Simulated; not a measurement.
# Zn8Al16O33: single-point calculation (part 1 of 2)

- system: Zn8Al16O33 (defect cell, 57 atoms in the cell)
- method: DFT, HSE06, PAW, plane waves (unnamed code)

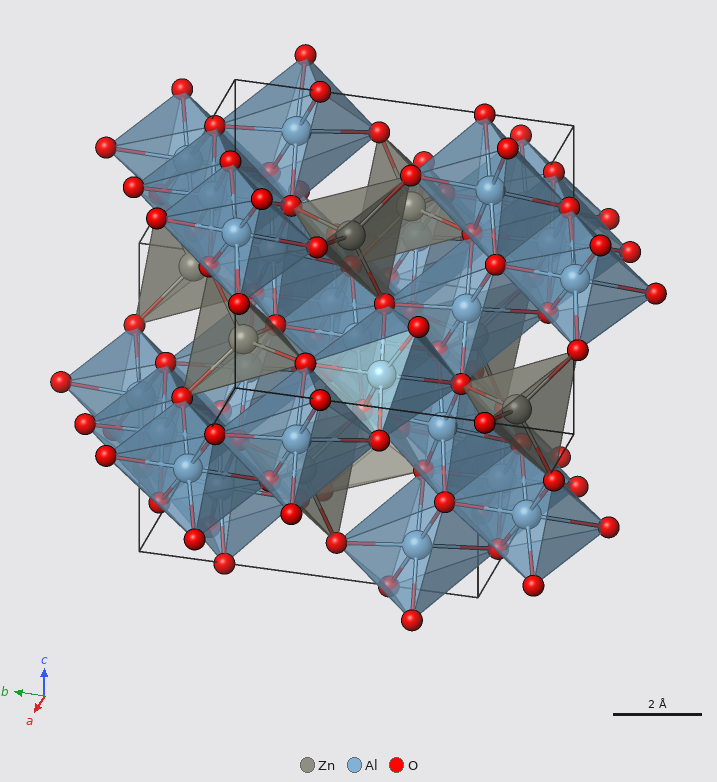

Figure 1. The structure (polyhedral view of the cell of the calculation, seen at an oblique angle; polyhedra are completed across the faces of the cell).

### Summary

```json
{"quantity": "outcome", "value": "converged"}
{"quantity": "electrons treated", "value": "342"}
{"quantity": "free energy", "value": "−53943.3686 eV"}
{"quantity": "Fermi energy", "value": "10.029 eV"}
{"quantity": "largest force (length of the vector)", "value": "0.833 eV/Å"}
{"quantity": "hardware", "value": "8 threads of Intel Xeon, 14 GiB of memory available, shared host"}
{"quantity": "wall time", "value": "1.7 min (CPU time 10 min)"}
{"quantity": "peak memory", "value": "2.6 GiB"}
```

The k-point mesh is coarse for a cell of this size, so the results may not be converged.

### Input
```yaml
crystal:
  lattice:
    - [8.090807, 0.000000, 0.000000]
    - [0.000000, 8.090807, 0.000000]
    - [0.000000, 0.000000, 8.090807]
  atoms:
    - { symbol: Zn, position: [0.852875, 0.343799, 0.406433] }
    - { symbol: Zn, position: [0.371789, 0.870338, 0.374496] }
    - { symbol: Zn, position: [0.371845, 0.375640, 0.879756] }
    - { symbol: Zn, position: [0.125540, 0.132816, 0.127360] }
    - { symbol: Zn, position: [0.867495, 0.877256, 0.872773] }
    - { symbol: Zn, position: [0.628168, 0.624409, 0.126032] }
    - { symbol: Zn, position: [0.623508, 0.119173, 0.631553] }
    - { symbol: Zn, position: [0.125605, 0.623273, 0.617866] }
    - { symbol: Al, position: [0.497439, 0.998280, 0.003313] }
    - { symbol: Al, position: [0.746974, 0.251600, 0.998734] }
    - { symbol: Al, position: [0.746292, 0.002664, 0.251399] }
    - { symbol: Al, position: [0.993209, 0.506269, 0.986111] }
    - { symbol: Al, position: [0.246866, 0.748369, 0.002003] }
    - { symbol: Al, position: [0.001300, 0.995830, 0.504989] }
    - { symbol: Al, position: [0.501187, 0.497505, 0.504711] }
    - { symbol: Al, position: [0.255013, 0.244461, 0.505940] }
    - { symbol: Al, position: [0.260958, 0.493742, 0.256664] }
    - { symbol: Al, position: [0.501255, 0.245747, 0.252936] }
    - { symbol: Al, position: [0.746893, 0.751638, 0.498711] }
    - { symbol: Al, position: [0.248794, 0.995505, 0.754940] }
    - { symbol: Al, position: [0.746251, 0.499031, 0.747712] }
    - { symbol: Al, position: [0.993292, 0.764343, 0.244135] }
    - { symbol: Al, position: [0.001345, 0.245501, 0.754590] }
    - { symbol: Al, position: [0.497395, 0.747110, 0.752117] }
    - { symbol: O, position: [0.511620, 0.011233, 0.238361] }
    - { symbol: O, position: [0.733107, 0.234697, 0.236075] }
    - { symbol: O, position: [0.512130, 0.235525, 0.015720] }
    - { symbol: O, position: [0.733259, 0.015823, 0.014440] }
    - { symbol: O, position: [0.940739, 0.545126, 0.205495] }
    - { symbol: O, position: [0.226147, 0.727900, 0.239852] }
    - { symbol: O, position: [0.013511, 0.744675, 0.005829] }
    - { symbol: O, position: [0.226271, 0.510443, 0.022396] }
    - { symbol: O, position: [0.014837, 0.009414, 0.741111] }
    - { symbol: O, position: [0.237777, 0.231794, 0.742059] }
    - { symbol: O, position: [0.018190, 0.225218, 0.525322] }
    - { symbol: O, position: [0.237952, 0.008299, 0.518503] }
    - { symbol: O, position: [0.274530, 0.254503, 0.270237] }
    - { symbol: O, position: [0.490339, 0.484221, 0.266087] }
    - { symbol: O, position: [0.492047, 0.260304, 0.490097] }
    - { symbol: O, position: [0.274534, 0.480161, 0.496054] }
    - { symbol: O, position: [0.511612, 0.512302, 0.739257] }
    - { symbol: O, position: [0.733019, 0.735805, 0.734480] }
    - { symbol: O, position: [0.512060, 0.734727, 0.514935] }
    - { symbol: O, position: [0.733232, 0.514270, 0.515572] }
    - { symbol: O, position: [0.754815, 0.775365, 0.263732] }
    - { symbol: O, position: [0.984878, 0.992526, 0.265338] }
    - { symbol: O, position: [0.983029, 0.762789, 0.482452] }
    - { symbol: O, position: [0.764549, 0.987680, 0.489080] }
    - { symbol: O, position: [0.764753, 0.261517, 0.762721] }
    - { symbol: O, position: [0.984898, 0.485013, 0.757822] }
    - { symbol: O, position: [0.983089, 0.267833, 0.987573] }
    - { symbol: O, position: [0.754736, 0.486498, 0.974958] }
    - { symbol: O, position: [0.262475, 0.759504, 0.765898] }
    - { symbol: O, position: [0.484251, 0.982277, 0.768054] }
    - { symbol: O, position: [0.482322, 0.760724, 0.989604] }
    - { symbol: O, position: [0.262323, 0.984569, 0.991038] }
    - { symbol: O, position: [0.045725, 0.445296, 0.305147] }
  symmetry: { detect: false }
kpoints:
  mp_grid: { grid: [1, 1, 1], shift: [0.25, 0.25, 0.25] }
hamiltonian:
  xc: hse06
scf:
  occupations: { method: fermi_dirac, width: 0.01 }
output:
  forces: true
  eigenvalues: true
  populations: true
  eigenstates: { kpoints: [[0.25, 0.25, 0.25]], e_range: [-6.0, 6.0], localisation: true }
  write_density: true
  write_potential: true
  elf: true
  volumetric_format: npy
```

Run as:
```bash
dft run in.yaml --threads 8 --pin off --max-ram 13300MiB --runs-dir r --events-out ev --progress --plain
```

### What the program printed
```
Pseudopotentials: kind: paw
Functional definition: HSE06
  parameter a = 0.25
  parameter omega = 0.11/bohr
  exchange = pbe_x - a*pbe_x_sr(omega) + a*exact_x_sr(omega)
  correlation = pbe_c
Crystal: 57 atoms, lattice volume = 529.634 Å³
Basis set: ecut = 420 eV, 10395 PW (Γ), exchange–correlation on 120×120×120 points (8 copies of the dense FFT grid, shifted against one another)
Bands: 228, of which v1, the nominal top of the filled ones, is band 171 counted from 1 (170 counted from 0)
Symmetry: 1 space group operations
k-points: 1
Non-local potential: Zn, projectors of the file, l = 0: 2, l = 1: 2, l = 2: 3, l = 3: 1
Non-local potential: Al, projectors of the file, l = 0: 2, l = 1: 2, l = 2: 1
Non-local potential: O, projectors of the file, l = 0: 2, l = 1: 2, l = 2: 1
PAW form: soft (Blöchl's): semilocal exchange-correlation on the pseudo side does not see the compensation charge
PAW frozen core: Zn, regenerated for the run's functional, and the local potential with it (the file was generated under x = pbe(κ = 0.804, μ = 0.2195149727645171), c = pbe(β = 0.06672455060314922))
PAW frozen core: Al, regenerated for the run's functional, and the local potential with it (the file was generated under x = pbe(κ = 0.804, μ = 0.2195149727645171), c = pbe(β = 0.06672455060314922))
PAW frozen core: O, regenerated for the run's functional, and the local potential with it (the file was generated under x = pbe(κ = 0.804, μ = 0.2195149727645171), c = pbe(β = 0.06672455060314922))
PAW one-centre angular grid: Zn, 590 points (default); XC on 64 Gauss nodes
PAW one-centre angular grid: Al, 110 points (default); XC on 64 Gauss nodes
PAW one-centre angular grid: O, 110 points (default); XC on 96 Gauss nodes
Initial density: superposition of atomic densities (neutral atoms: chi_scale 0, normalization atom), corrected by the library's trained network
Initial wavefunctions: pseudopotential atomic-orbital guess
Functional: x = pbe(κ = 0.804, μ = 0.2195149727645171), c = pbe(β = 0.06672455060314922), warm-up for x = pbe(κ = 0.804, μ = 0.2195149727645171) + 0.25 (exact − pbe) at short range (hse, ω = 0.20786987370883472 Å⁻¹), c = pbe(β = 0.06672455060314922); HSE06 as pw.x's `hse` composes it (authors' and Libxc's form: `xc: wpbeh`)
SCF iter   1: F=—  HF=-53938.431025 eV  |F-HF|=—  |Δ(HF+E_count)|=         —  Δρ=2.79e-3  dr2=3.22e-2  ethr=1.77e-3  ⟨swp⟩=12.0  Hψ=1267  notcnv=0
preconditioner: auto → none  [insulator: Δε(μ)=4.558 eV  Ē_g=15.947 eV  σ=0.010 eV  W_gap=1.00  n_scr=146 (ndim 8)  ℏωp=29.8 eV  f_vac=0.000  D(μ)=0.00/eV (n_scr^D=0)]
SCF iter   2: F=—  HF=-53938.433820 eV  |F-HF|=—  |Δ(HF+E_count)|=   2.79e-3  Δρ=1.21e-3  dr2=4.16e-3  ethr=9.43e-6  ⟨swp⟩=8.0  Hψ=762  notcnv=0
SCF iter   3: F=-53938.434349 eV  HF=-53938.434405 eV  |F-HF|=5.65e-5  |Δ(HF+E_count)|=   5.85e-4  Δρ=5.31e-4  dr2=7.18e-4  ethr=1.22e-6  ⟨swp⟩=5.0  Hψ=608  notcnv=0
SCF 1 stopped early in 3 iterations: F = -53938.434349 eV  dr2 = 7.18e-4
  greatest PAW one-centre occupation: 0.989 electrons in one spin orbital (limit 2), on the Zn atom at site 0 (counted from 0), in its partial waves of l = 2
Initial density: handed on by an earlier stage of this run
Initial wavefunctions: those handed on with the density
Functional: x = pbe(κ = 0.804, μ = 0.2195149727645171) + 0.25 (exact − pbe) at short range (hse, ω = 0.20786987370883472 Å⁻¹), c = pbe(β = 0.06672455060314922); HSE06 as pw.x's `hse` composes it (authors' and Libxc's form: `xc: wpbeh`)
Exchange kernel: α = 0.2500, screened, ω = 0.2079 Å⁻¹, Wigner–Seitz truncation, v(0) = 785.7326 eV·Å³, q-mesh 1×1×1, nearest image of the exchange supercell L = 8.09 Å, pair-density grid 40×40×40, without the augmentation charges, whose exchange is taken in its separable form (sized by the pseudopotential files, 54×54×54 at the most)
Frozen-core exchange: fock
SCF iter   1: F=—  HF=-53943.515400 eV  |F-HF|=—  |Δ(HF+E_count)|=         —  Δρ=1.68e-2  dr2=7.80e-1  ethr=2.10e-6  ⟨swp⟩=11.0  Hψ=1213  notcnv=0
preconditioner: auto → none  [insulator: Δε(μ)=6.551 eV  Ē_g=18.727 eV  σ=0.010 eV  W_gap=1.00  n_scr=146 (ndim 8)  ℏωp=29.8 eV  f_vac=0.000  D(μ)=0.00/eV (n_scr^D=0)]
SCF iter   2: F=—  HF=-53943.266167 eV  |F-HF|=—  |Δ(HF+E_count)|=   2.49e-1  Δρ=4.04e-3  dr2=6.16e-2  ethr=2.10e-6  ⟨swp⟩=5.0  Hψ=894  notcnv=0
SCF iter   3: F=—  HF=-53943.378285 eV  |F-HF|=—  |Δ(HF+E_count)|=   1.12e-1  Δρ=4.19e-3  dr2=4.26e-2  ethr=2.10e-6  ⟨swp⟩=5.0  Hψ=890  notcnv=0
SCF iter   4: F=—  HF=-53943.368924 eV  |F-HF|=—  |Δ(HF+E_count)|=   9.36e-3  Δρ=1.54e-3  dr2=7.41e-3  ethr=2.10e-6  ⟨swp⟩=3.0  Hψ=549  notcnv=0
iter 5 solved again at ethr=4.71e-8 eV; its pass at ethr=1.47e-6 eV (dr2=1.61e-4 eV) is discarded
SCF iter   5: F=—  HF=-53943.367958 eV  |F-HF|=—  |Δ(HF+E_count)|=   9.66e-4  Δρ=1.94e-4  dr2=6.23e-4  ethr=4.71e-8  ⟨swp⟩=4.0  Hψ=1053  notcnv=0
SCF iter   6: F=—  HF=-53943.373921 eV  |F-HF|=—  |Δ(HF+E_count)|=   5.96e-3  Δρ=5.29e-4  dr2=7.67e-4  ethr=4.71e-8  ⟨swp⟩=5.0  Hψ=828  notcnv=0
SCF iter   7: F=-53943.373478 eV  HF=-53943.373487 eV  |F-HF|=9.25e-6  |Δ(HF+E_count)|=   4.34e-4  Δρ=4.98e-5  dr2=1.10e-5  ethr=4.71e-8  ⟨swp⟩=4.0  Hψ=664  notcnv=0
SCF 2 stopped early in 7 iterations: F = -53943.373478 eV  dr2 = 1.10e-5
  Residual-converged pass: ⟨swp⟩=4.0  Hψ=571  notcnv=0  max |occ|·‖R‖ = 5.1e-6 eV (tolerance 6.7e-6 eV)  dr2=1.11e-5  dr2_onsite=1.61e-6  max |Δocc| = 0.0e0
  greatest PAW one-centre occupation: 0.991 electrons in one spin orbital (limit 2), on the Zn atom at site 0 (counted from 0), in its partial waves of l = 2
hybrid outer 1: dexx = +1.575e-1 eV, tail = 3.42e-4 eV
SCF iter   1: F=—  HF=-53943.368549 eV  |F-HF|=—  |Δ(HF+E_count)|=         —  Δρ=5.20e-5  dr2=1.63e-5  ethr=4.99e-7  ⟨swp⟩=8.0  Hψ=577  notcnv=0
preconditioner: auto → none  [insulator: Δε(μ)=6.603 eV  Ē_g=18.615 eV  σ=0.010 eV  W_gap=1.00  n_scr=146 (ndim 8)  ℏωp=29.8 eV  f_vac=0.000  D(μ)=0.00/eV (n_scr^D=0)]
SCF iter   2: F=—  HF=-53943.368553 eV  |F-HF|=—  |Δ(HF+E_count)|=   4.19e-6  Δρ=2.36e-5  dr2=2.26e-6  ethr=4.11e-9  ⟨swp⟩=4.0  Hψ=649  notcnv=0
SCF iter   3: F=—  HF=-53943.368558 eV  |F-HF|=—  |Δ(HF+E_count)|=   5.00e-6  Δρ=1.23e-5  dr2=4.03e-7  ethr=5.00e-10  ⟨swp⟩=7.0  Hψ=631  notcnv=0
SCF iter   4: F=—  HF=-53943.368558 eV  |F-HF|=—  |Δ(HF+E_count)|=   1.03e-8  Δρ=4.86e-6  dr2=7.51e-8  ethr=1.08e-10  ⟨swp⟩=3.0  Hψ=446  notcnv=0
SCF iter   5: F=—  HF=-53943.368558 eV  |F-HF|=—  |Δ(HF+E_count)|=   1.96e-7  Δρ=4.34e-6  dr2=8.28e-8  ethr=1.23e-11  ⟨swp⟩=8.0  Hψ=693  notcnv=0
SCF iter   6: F=-53943.368558 eV  HF=-53943.368558 eV  |F-HF|=7.04e-9  |Δ(HF+E_count)|=   1.79e-8  Δρ=1.24e-6  dr2=7.48e-9  ethr=1.23e-11  ⟨swp⟩=4.0  Hψ=481  notcnv=0
SCF 3 converged in 6 iterations: F = -53943.368558 eV  dr2 = 7.48e-9
  Residual-converged pass: ⟨swp⟩=3.0  Hψ=403  notcnv=0  max |occ|·‖R‖ = 2.2e-6 eV (tolerance 2.4e-6 eV)  dr2=7.60e-9  dr2_onsite=1.20e-9  max |Δocc| = 0.0e0
  greatest PAW one-centre occupation: 0.990 electrons in one spin orbital (limit 2), on the Zn atom at site 0 (counted from 0), in its partial waves of l = 2
hybrid outer 2: dexx = +5.507e-6 eV, tail = 6.85e-8 eV, Δε = 1.61e-3 eV (about 2.88e-5 eV left of the loop's levels), ΔF = 8.69e-3 eV/Å (tail 1.12e-3)
SCF iter   1: F=—  HF=-53943.368558 eV  |F-HF|=—  |Δ(HF+E_count)|=         —  Δρ=1.66e-6  dr2=9.66e-9  ethr=1.00e-10  ⟨swp⟩=12.0  Hψ=678  notcnv=0
preconditioner: auto → none  [insulator: Δε(μ)=6.602 eV  Ē_g=18.615 eV  σ=0.010 eV  W_gap=1.00  n_scr=146 (ndim 8)  ℏωp=29.8 eV  f_vac=0.000  D(μ)=0.00/eV (n_scr^D=0)]
SCF iter   2: F=-53943.368558 eV  HF=-53943.368558 eV  |F-HF|=1.21e-9  |Δ(HF+E_count)|=   2.50e-9  Δρ=7.07e-7  dr2=1.97e-9  ethr=2.77e-12  ⟨swp⟩=4.0  Hψ=542  notcnv=0
SCF 4 converged in 2 iterations: F = -53943.368558 eV  dr2 = 1.97e-9
  Residual-converged pass: ⟨swp⟩=2.0  Hψ=399  notcnv=0  max |occ|·‖R‖ = 8.6e-7 eV (tolerance 2.5e-6 eV)  dr2=2.01e-9  dr2_onsite=1.13e-10  max |Δocc| = 0.0e0
```
